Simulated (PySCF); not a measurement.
**Geometry relaxation of C₃H₅ClF**

C₃H₅ClF, multiplicity 2, computed with PBE0-D3(BJ)/def2-SVP geometry optimisation, gas phase (PySCF 2.14.0).

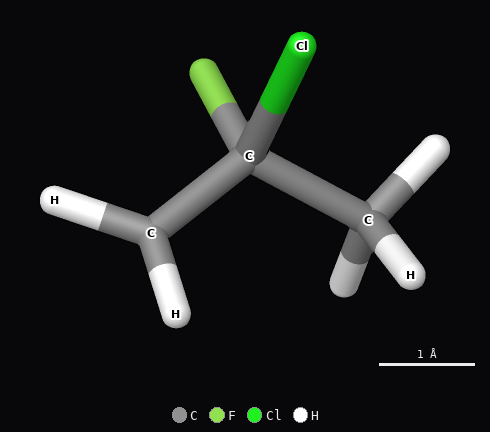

Figure 1. The input geometry (stick view, seen at a tilt).

### Key numbers

| quantity | value |
| --- | --- |
| outcome | converged |
| total energy | −676.623427 hartree |
| ⟨S²⟩ | 0.755 |
| dipole moment | 2.20 D |
| point group | C1 |
| hardware | 1 CPU thread, shared host |
| wall time | 39 s |
| peak memory | 0.44 GiB |

### Input file
```
{"job": {"xc": "PBE0", "basis": "def2-SVP", "d3": "d3bj", "grid": 1, "kind": "geom"}, "charge": 0, "multiplicity": 2}
C      1.268809    -0.293424    -0.227581
C     -0.022293     0.473258    -0.394373
F     -0.031360     1.149376    -1.571233
Cl     0.042603     1.894553     0.922489
C     -1.253711    -0.196784    -0.127619
H      1.332032    -0.703888     0.774847
H      2.115145     0.365086    -0.405143
H      1.293362    -1.103695    -0.954897
H     -2.158344     0.146547    -0.591358
H     -1.306828    -0.908610     0.671066
```

The first line tells a small driver script what to run in PySCF; the rest is the geometry in Å.

Launched with:
```bash
OMP_NUM_THREADS=1 python <driver script> task.json out
```

### Output
```
step   0  E = -676.62030838  max force = 0.024577
step   1  E = -676.61774241  max force = 0.049221
step   2  E = -676.62239793  max force = 0.011932
step   3  E = -676.62317300  max force = 0.005896
step   4  E = -676.62330777  max force = 0.001715
step   5  E = -676.62335834  max force = 0.001401
step   6  E = -676.62338693  max force = 0.000887
step   7  E = -676.62341408  max force = 0.001821
step   8  E = -676.62342406  max force = 0.001315
step   9  E = -676.62342691  max force = 0.000379
optimisation converged
```

### Trajectory as extended XYZ (Å, eV, eV/Å), 10 frames, from step=0 to step=9
```
10
Properties=species:S:1:pos:R:3:forces:R:3 step=0 energy=-18411.77640
C     1.2688   -0.2934   -0.2276   -0.5178   0.2500  -0.1728
C    -0.0223    0.4733   -0.3944    1.0825   1.2638   0.1219
F    -0.0314    1.1494   -1.5712   -0.0676  -0.4019   0.1136
Cl    0.0426    1.8945    0.9225   -0.0187  -0.3751  -0.2091
C    -1.2537   -0.1968   -0.1276   -0.2149  -0.2763  -0.1860
H     1.3320   -0.7039    0.7749    0.0377  -0.1770   0.3863
H     2.1151    0.3651   -0.4051    0.2502   0.2633  -0.0222
H     1.2934   -1.1037   -0.9549    0.0065  -0.3283  -0.2721
H    -2.1583    0.1466   -0.5914   -0.5475   0.2718  -0.3046
H    -1.3068   -0.9086    0.6711   -0.0104  -0.4903   0.5449
10
Properties=species:S:1:pos:R:3:forces:R:3 step=1 energy=-18411.70658
C     1.2481   -0.2976   -0.1461    0.1688   0.1533   0.2116
C     0.0237    0.5596   -0.3889   -0.6505  -2.5310  -1.1307
F    -0.0100    0.8030   -1.7407    0.0451   0.4687  -0.1802
Cl    0.1087    2.0584    0.4502    0.1080   1.5482   0.8500
C    -1.2496   -0.1661   -0.0678    0.3996   0.3440   0.1387
H     1.2796   -0.6491    0.8938    0.0410   0.0103   0.0226
H     2.1500    0.2948   -0.3526    0.0376  -0.0337  -0.0045
H     1.2217   -1.1631   -0.8252   -0.0550   0.0475   0.0591
H    -2.1570    0.1330   -0.5927   -0.0476   0.0107  -0.0090
H    -1.2981   -0.8099    0.8104   -0.0469  -0.0179   0.0424
10
Properties=species:S:1:pos:R:3:forces:R:3 step=2 energy=-18411.83326
C     1.2599   -0.3074   -0.1492   -0.0628   0.3111   0.0081
C     0.0134    0.5133   -0.4240   -0.3184  -0.6136  -0.4702
F    -0.0190    0.8312   -1.7655    0.0593  -0.0066   0.5640
Cl    0.1067    2.0928    0.4813   -0.0169  -0.0700   0.0174
C    -1.2601   -0.1761   -0.0700    0.4287   0.4162  -0.0911
H     1.2919   -0.6392    0.8977   -0.0343   0.0379  -0.0154
H     2.1552    0.2949   -0.3583   -0.0250  -0.0231  -0.0207
H     1.2522   -1.1847   -0.8100   -0.0156  -0.0497  -0.0075
H    -2.1698    0.1462   -0.5796   -0.0218  -0.0289   0.0194
H    -1.3131   -0.8080    0.8181    0.0070   0.0268  -0.0040
10
Properties=species:S:1:pos:R:3:forces:R:3 step=3 energy=-18411.85435
C     1.2613   -0.3072   -0.1545   -0.0247   0.0092  -0.0217
C     0.0106    0.4866   -0.4387   -0.1480   0.0135  -0.3032
F    -0.0140    0.8418   -1.7596    0.0410  -0.0855   0.2176
Cl    0.1053    2.0621    0.4941   -0.0162   0.0733   0.1134
C    -1.2602   -0.1670   -0.0765    0.1245   0.0064   0.0178
H     1.2871   -0.6220    0.8971    0.0044   0.0051  -0.0060
H     2.1494    0.3025   -0.3677   -0.0266  -0.0047  -0.0244
H     1.2656   -1.1952   -0.8026    0.0177  -0.0455   0.0126
H    -2.1811    0.1512   -0.5689    0.0426   0.0222  -0.0160
H    -1.3067   -0.7898    0.8178   -0.0146   0.0061   0.0100
10
Properties=species:S:1:pos:R:3:forces:R:3 step=4 energy=-18411.85802
C     1.2599   -0.3084   -0.1614    0.0400  -0.0552   0.0191
C     0.0069    0.4774   -0.4421    0.0808   0.0622  -0.0608
F    -0.0149    0.8416   -1.7523   -0.0130   0.0072   0.0199
Cl    0.0954    2.0516    0.5173   -0.0002   0.0209   0.0389
C    -1.2554   -0.1706   -0.0755   -0.0882  -0.0174  -0.0364
H     1.2924   -0.6115    0.8929    0.0239   0.0004   0.0062
H     2.1411    0.3054   -0.3870    0.0132  -0.0016  -0.0168
H     1.2693   -1.2062   -0.7981   -0.0060   0.0032   0.0147
H    -2.1628    0.1701   -0.5764   -0.0458  -0.0394   0.0231
H    -1.3147   -0.7865    0.8229   -0.0046   0.0198  -0.0078
10
Properties=species:S:1:pos:R:3:forces:R:3 step=5 energy=-18411.85939
C     1.2604   -0.3103   -0.1632    0.0042  -0.0312   0.0211
C     0.0078    0.4805   -0.4427    0.0319   0.0506  -0.0140
F    -0.0110    0.8511   -1.7489    0.0030   0.0431  -0.0239
Cl    0.0969    2.0507    0.5319    0.0084  -0.0235  -0.0032
C    -1.2575   -0.1661   -0.0808   -0.0572  -0.0720   0.0275
H     1.2977   -0.6106    0.8919    0.0131   0.0084   0.0037
H     2.1424    0.3001   -0.3949    0.0083   0.0029  -0.0134
H     1.2659   -1.2108   -0.7960   -0.0147   0.0095   0.0052
H    -2.1743    0.1596   -0.5748    0.0091   0.0094  -0.0150
H    -1.3111   -0.7814    0.8179   -0.0060   0.0028   0.0118
10
Properties=species:S:1:pos:R:3:forces:R:3 step=6 energy=-18411.86017
C     1.2611   -0.3113   -0.1649   -0.0141  -0.0058  -0.0104
C     0.0079    0.4822   -0.4417    0.0106   0.0192   0.0456
F    -0.0107    0.8628   -1.7448    0.0020   0.0142  -0.0072
Cl    0.0994    2.0452    0.5437    0.0005  -0.0184  -0.0018
C    -1.2592   -0.1677   -0.0821   -0.0004  -0.0260  -0.0080
H     1.3053   -0.6090    0.8907   -0.0020   0.0119  -0.0026
H     2.1433    0.2967   -0.4041   -0.0029  -0.0012  -0.0097
H     1.2602   -1.2129   -0.7956   -0.0054  -0.0043  -0.0015
H    -2.1747    0.1587   -0.5783    0.0099   0.0069  -0.0120
H    -1.3154   -0.7817    0.8174    0.0019   0.0035   0.0076
10
Properties=species:S:1:pos:R:3:forces:R:3 step=7 energy=-18411.86091
C     1.2608   -0.3138   -0.1706   -0.0141   0.0166  -0.0295
C     0.0088    0.4861   -0.4361   -0.0198  -0.0171   0.0936
F    -0.0100    0.8860   -1.7327   -0.0011   0.0023  -0.0159
Cl    0.1038    2.0337    0.5728   -0.0042  -0.0203  -0.0074
C    -1.2598   -0.1700   -0.0853    0.0396   0.0260  -0.0295
H     1.3170   -0.6059    0.8859   -0.0070   0.0040  -0.0034
H     2.1428    0.2891   -0.4246   -0.0075  -0.0051  -0.0006
H     1.2468   -1.2178   -0.7975    0.0022  -0.0084  -0.0040
H    -2.1721    0.1579   -0.5867    0.0067   0.0003  -0.0042
H    -1.3207   -0.7823    0.8152    0.0052   0.0015   0.0009
10
Properties=species:S:1:pos:R:3:forces:R:3 step=8 energy=-18411.86118
C     1.2600   -0.3163   -0.1767   -0.0062   0.0187  -0.0240
C     0.0096    0.4898   -0.4289   -0.0259  -0.0266   0.0676
F    -0.0101    0.9068   -1.7202    0.0004  -0.0016  -0.0155
Cl    0.1078    2.0223    0.6001   -0.0023  -0.0102  -0.0032
C    -1.2595   -0.1705   -0.0879    0.0366   0.0359  -0.0194
H     1.3258   -0.6068    0.8795   -0.0052  -0.0048  -0.0026
H     2.1416    0.2826   -0.4410   -0.0048  -0.0026   0.0046
H     1.2352   -1.2208   -0.8027    0.0038  -0.0046  -0.0044
H    -2.1687    0.1590   -0.5938    0.0015  -0.0029   0.0010
H    -1.3244   -0.7833    0.8120    0.0022  -0.0013  -0.0042
10
Properties=species:S:1:pos:R:3:forces:R:3 step=9 energy=-18411.86126
C     1.2592   -0.3180   -0.1810    0.0013   0.0083  -0.0067
C     0.0100    0.4920   -0.4233   -0.0133  -0.0157   0.0136
F    -0.0101    0.9188   -1.7123    0.0002  -0.0008  -0.0043
Cl    0.1109    2.0152    0.6167    0.0006   0.0007   0.0033
C    -1.2592   -0.1693   -0.0888    0.0141   0.0195  -0.0012
H     1.3293   -0.6121    0.8740   -0.0019  -0.0085  -0.0019
H     2.1408    0.2800   -0.4473   -0.0011   0.0006   0.0051
H     1.2297   -1.2204   -0.8098    0.0022   0.0007  -0.0046
H    -2.1668    0.1616   -0.5966   -0.0013  -0.0016   0.0017
H    -1.3264   -0.7849    0.8090   -0.0008  -0.0032  -0.0051
```

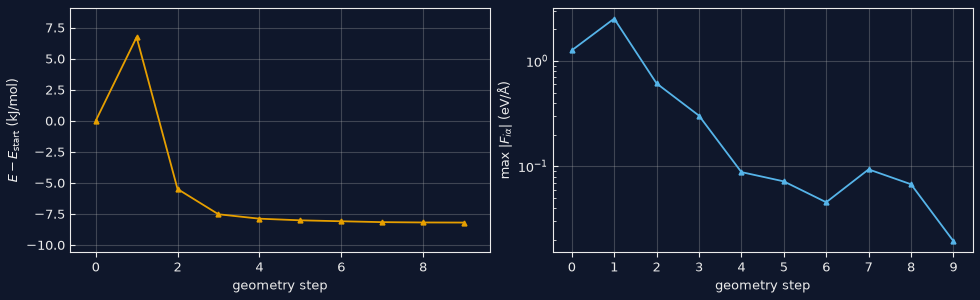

Figure 2. Progress of the relaxation, step by step (steps are counted from 0).

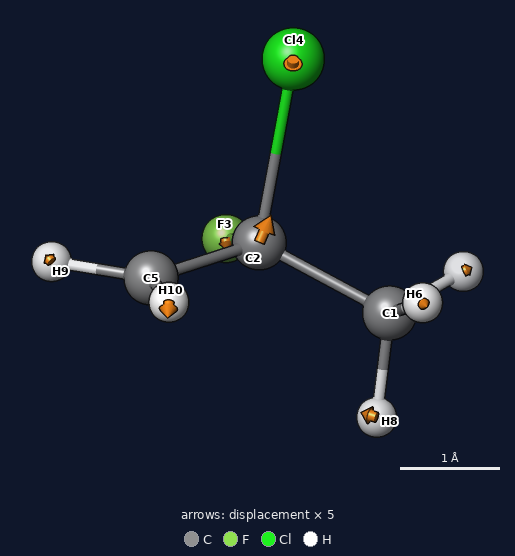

Figure 3. The starting structure with the displacements as orange arrows, magnified 5 times (ball-and-stick view, seen at a tilt). The two geometries are laid on each other by the best rigid fit. C2 moves most after the best rigid fit: 0.063 Å. Largest moves by element: C 0.063 Å, Cl 0.040 Å, H 0.040 Å, F 0.026 Å. Distances before and after: C2–Cl4 1.939 → 1.847 Å, C2–C5 1.427 → 1.470 Å, C5–H10 1.071 → 1.091 Å, C1–H6 1.085 → 1.097 Å. Among the angles that change: F3–C2–Cl4 102.9° → 106.0°, F3–C2–C5 113.0° → 110.2°, C1–C2–C5 118.6° → 115.9°. After 9 geometry steps the energy has fallen by 8.19 kJ/mol. The largest force component goes from 1.3 to 0.019 eV/Å. (Atoms are counted from 1 in the order of the input.)

Hardware: one thread of Intel Xeon Platinum 8559C. The machine was shared with other jobs.
